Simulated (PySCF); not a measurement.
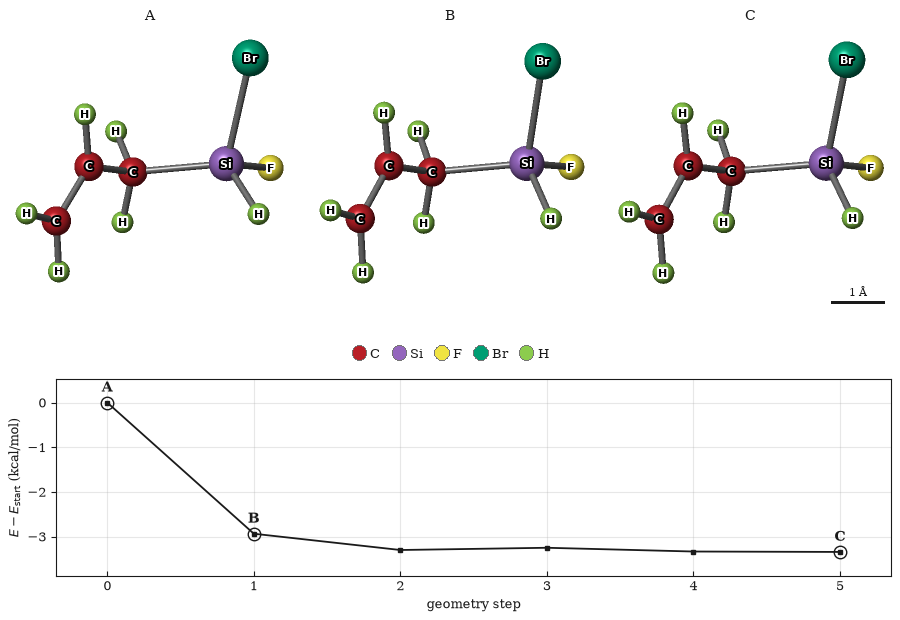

Frames of a relaxation of C₃H₆BrFSi, marked on the history of the run. The picture is a ball-and-stick view, seen from a free direction.

The start comes from GFN2-xTB. Its atoms were then displaced at random by about 0.01 Å.

These are results of PySCF 2.14.0, density-fitted response routines, PBE0-D3(BJ)/def2-SVP geometry optimisation, gas phase, not measurements. 

### What happens along the run?

Over 5 geometry steps the energy falls by 3.34 kcal/mol. An H atom moves most after the best rigid fit: 0.14 Å. Largest moves by element: H 0.14 Å, Br 0.12 Å, C 0.07 Å, Si 0.04 Å, F 0.02 Å. Near-neighbour distances that change, for instance: C–H 1.046 → 1.095 Å, H–Si 1.435 → 1.483 Å, C–Si 1.846 → 1.867 Å, C–C 1.350 → 1.335 Å. Among the angles between lasting bonds that change: C–Si–H 119.1° → 113.6°, F–Si–Br 103.7° → 107.7°, Si–C–H 111.0° → 107.7°. The run took 68 s on 1 thread of Arm Neoverse V1, on a shared host. From step 0 to 1: the Br atom moves most (0.23 Å), energy −2.94 kcal/mol. From step 1 to 5: the Br atom moves most (0.11 Å), energy −0.41 kcal/mol.

```json
{"step": "0", "E − E(0), kcal/mol": "0.00"}
{"step": "1", "E − E(0), kcal/mol": "-2.94"}
{"step": "2", "E − E(0), kcal/mol": "-3.30"}
{"step": "3", "E − E(0), kcal/mol": "-3.25"}
{"step": "4", "E − E(0), kcal/mol": "-3.33"}
{"step": "5", "E − E(0), kcal/mol": "-3.34"}
```
